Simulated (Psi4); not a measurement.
# CAM-B3LYP/def2-SVP run of GeF4 (tetrafluorogermane)

Aim: the energy change on altering one bond length of GeF4 (tetrafluorogermane) at CAM-B3LYP/def2-SVP, from 2 runs. 

Program for the calculation: Psi4 1.11.

4 further runs of the same task are left out: 4 that didn't finish.

### Step 1. The system as given

GeF4: 5 atoms, total charge 0, spin state singlet. As SMILES, `[F][Ge]([F])([F])[F]`. Geometry: relaxed at PBE0-D4/def2-TZVP.

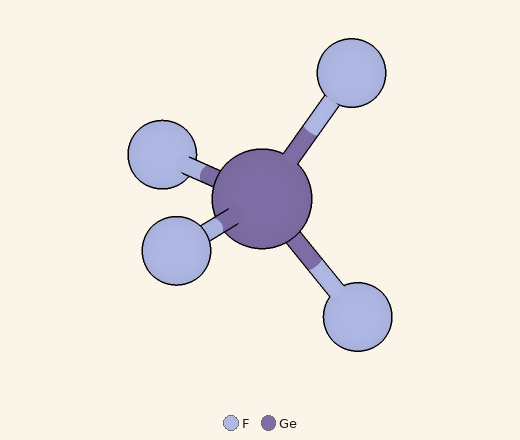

Viewed from a chosen angle; fluorine light blue, germanium purple.

### Step 2. A single-point energy at CAM-B3LYP/def2-SVP

f4ge.inp

```
memory 2.2 GB

molecule {
  0 1
  F     -0.454480     0.095450     1.626500
  Ge     0.000000     0.000000     0.000000
  F      1.278170    -1.095570    -0.164850
  F     -1.316060    -0.525960    -0.923330
  F      0.492370     1.526090    -0.538320
  symmetry c1
}

set globals {
  basis def2-SVP
  puream true
  e_convergence 1e-09
  d_convergence 1e-08
  scf_type pk
  dft_radial_points 99
  dft_spherical_points 590
}

result, w = energy('cam-b3lyp', return_wfn=True)
oeprop(w, 'WIBERG_LOWDIN_INDICES', 'MAYER_INDICES', 'LOWDIN_CHARGES')
```

Started as:

```bash
$ psi4 f4ge.inp f4ge.out -n 1
```

f4ge.out:

```text
[...]
  Running in c1 symmetry.
[...]
  Nuclear repulsion =  453.504144493716979
[...]
  Multiplicity = 1
[...]
  Nalpha       = 34
  Nbeta        = 34
[...]
    Number of basis functions: 88
[...]
   @RKS iter   1: -2474.96586776292133   -2.67990e+00   2.58799e-02 ADIIS/DIIS
[...]
   @RKS iter   9: -2475.96781099343116   -6.18456e-11   8.56032e-09 DIIS
[...]
    Orbital Energies [Eh]
    ---------------------
    Doubly Occupied:
       1A   -398.903636     2A    -49.956416     3A    -44.492935
       4A    -44.492934     5A    -44.492934     6A    -24.796452
       7A    -24.796397     8A    -24.796396     9A    -24.796395
      10A     -6.430273    11A     -4.606185    12A     -4.606184
      13A     -4.606184    14A     -1.446261    15A     -1.446260
      16A     -1.446259    17A     -1.427871    18A     -1.427870
      19A     -1.300582    20A     -1.250268    21A     -1.250266
      22A     -1.250263    23A     -0.698636    24A     -0.599177
      25A     -0.599175    26A     -0.599173    27A     -0.539333
      28A     -0.539330    29A     -0.529473    30A     -0.529473
      31A     -0.529472    32A     -0.513106    33A     -0.513105
      34A     -0.513104
[...]
  @RKS Final Energy: -2475.96781099343116
   => Energetics <=
    Nuclear Repulsion Energy =            453.5041444937169786
    One-Electron Energy =               -4353.2609823410712124
    Two-Electron Energy =                1516.9307732955967367
    DFT Exchange-Correlation Energy =     -93.1417464416738312
    Empirical Dispersion Energy =           0.0000000000000000
    VV10 Nonlocal Energy =                  0.0000000000000000
    Total Energy =                      -2475.9678109934311578
[...]
 Multipole Moments:
 ------------------------------------------------------------------------------------
     Multipole            Electronic (a.u.)      Nuclear  (a.u.)        Total (a.u.)
 ------------------------------------------------------------------------------------
 L = 1.  Multiply by 2.5417464519 to convert [e a0] to [Debye]
 Dipole X            :          0.0000033            0.0000000            0.0000033
 Dipole Y            :         -0.0000102            0.0000072           -0.0000029
 Dipole Z            :          0.0000038            0.0000000            0.0000038
 Magnitude           :                                                    0.0000059
[...]
```

Wall time 20 s (1 thread of AMD EPYC 7R43 (Zen 3), shared host); peak memory 0.89 GiB.

### Step 3. The distorted shape: energy and gradient at CAM-B3LYP/def2-SVP

f4ge.py

```python
import psi4

psi4.set_memory('2200 MB')
psi4.set_num_threads(1)
psi4.set_output_file('run.log', False)

m = psi4.geometry("""
0 1
F     -0.646188     0.259770     1.651225
Ge    -0.191708     0.164320     0.024725
F      1.278170    -1.095570    -0.164850
F     -1.507768    -0.361640    -0.898605
F      0.300662     1.690410    -0.513595
symmetry c1
""")

psi4.set_options({
    'basis': 'def2-SVP',
    'reference': 'rks',
    'puream': True,
    'e_convergence': 1e-09,
    'd_convergence': 1e-08,
    'scf_type': 'pk',
    'dft_radial_points': 99,
    'dft_spherical_points': 590,
})

e, wfn = psi4.gradient("cam-b3lyp", return_wfn=True)
psi4.oeprop(wfn, "DIPOLE", "WIBERG_LOWDIN_INDICES", "LOWDIN_CHARGES")
print('gradient / Eh bohr^-1')
print(e.np.round(6))
print(f'energy = {wfn.energy():.10f} Eh')
```

Started as:

```bash
$ python f4ge.py
```

run.log:

```text
[...]
  Running in c1 symmetry.
[...]
  Nuclear repulsion =  438.452774520433991
[...]
  Multiplicity = 1
[...]
  Nalpha       = 34
  Nbeta        = 34
[...]
    Number of basis functions: 88
[...]
   @RKS iter   1: -2474.94573080448481   -2.94319e+00   2.57123e-02 DIIS/ADIIS
[...]
   @RKS iter  11: -2475.94058304193049   -1.36424e-12   2.64861e-09 DIIS
[...]
    Orbital Energies [Eh]
    ---------------------
    Doubly Occupied:
       1A   -398.921751     2A    -49.973827     3A    -44.511113
       4A    -44.510134     5A    -44.510134     6A    -24.809274
       7A    -24.809233     8A    -24.809231     9A    -24.763125
      10A     -6.444497    11A     -4.620321    12A     -4.620118
      13A     -4.620117    14A     -1.459547    15A     -1.459546
      16A     -1.448725    17A     -1.441178    18A     -1.441177
      19A     -1.300268    20A     -1.261593    21A     -1.261589
      22A     -1.199225    23A     -0.701248    24A     -0.603249
      25A     -0.603246    26A     -0.584006    27A     -0.545894
      28A     -0.545892    29A     -0.533148    30A     -0.533146
      31A     -0.523948    32A     -0.508878    33A     -0.476392
      34A     -0.476392
[...]
  @RKS Final Energy: -2475.94058304193049
   => Energetics <=
    Nuclear Repulsion Energy =            438.4527745204339908
    One-Electron Energy =               -4322.9288779077469371
    Two-Electron Energy =                1501.6113290667894944
    DFT Exchange-Correlation Energy =     -93.0758087214072987
    Empirical Dispersion Energy =           0.0000000000000000
    VV10 Nonlocal Energy =                  0.0000000000000000
    Total Energy =                      -2475.9405830419304948
[...]
  -Total Gradient:
     Atom            X                  Y                   Z
    ------   -----------------  -----------------  -----------------
       1       -0.001589817221     0.001294102133     0.000201193913
       2       -0.065223435935     0.055909936112     0.008415106438
       3        0.069908794882    -0.059923012237    -0.009015263884
       4       -0.001586397044     0.001281066895     0.000173916862
       5       -0.001584902689     0.001313659470     0.000230264926
[...]
 Multipole Moments:
 ------------------------------------------------------------------------------------
     Multipole            Electronic (a.u.)      Nuclear  (a.u.)        Total (a.u.)
 ------------------------------------------------------------------------------------
 L = 1.  Multiply by 2.5417464519 to convert [e a0] to [Debye]
 Dipole X            :         -0.4007185            0.1385687           -0.2621498
 Dipole Y            :          0.3434560           -0.1187651            0.2246909
 Dipole Z            :          0.0516883           -0.0178715            0.0338167
 Magnitude           :                                                    0.3469180
[...]
```

The script printed:

```text
gradient / Eh bohr^-1
[[-0.00159   0.001294  0.000201]
 [-0.065223  0.05591   0.008415]
 [ 0.069909 -0.059923 -0.009015]
 [-0.001586  0.001281  0.000174]
 [-0.001585  0.001314  0.00023 ]]
energy = -2475.9405830419 Eh
```

Wall time 32 s (1 thread of AMD EPYC 7R43 (Zen 3), shared host); peak memory 0.87 GiB.

### Step 4. What came out

Level: CAM-B3LYP/def2-SVP.

| quantity | value |
| --- | --- |
| first shape: total energy | -2475.96781 Eh |
| first shape: dipole moment | 0.00 D |
| first shape: HOMO energy | -13.96 eV |
| first shape: LUMO energy | -0.53 eV |
| first shape: HOMO–LUMO gap | 13.44 eV |
| distorted shape: total energy | -2475.94058 Eh |
| distorted shape: dipole moment | 0.88 D |
| distorted shape: HOMO energy | -12.96 eV |
| distorted shape: LUMO energy | -1.65 eV |
| distorted shape: HOMO–LUMO gap | 11.32 eV |
| distorted shape: largest force on an atom | 4.757 eV/Å |
| energy change with the Ge2–F3 bond stretched from 1.691 to 1.945 Å | 0.741 eV |

In words: With the Ge2–F3 bond stretched from 1.691 to 1.945 Å the energy rises by 0.74 eV (17.1 kcal/mol). The first shape isn't relaxed at this level, so the change isn't measured from a minimum.
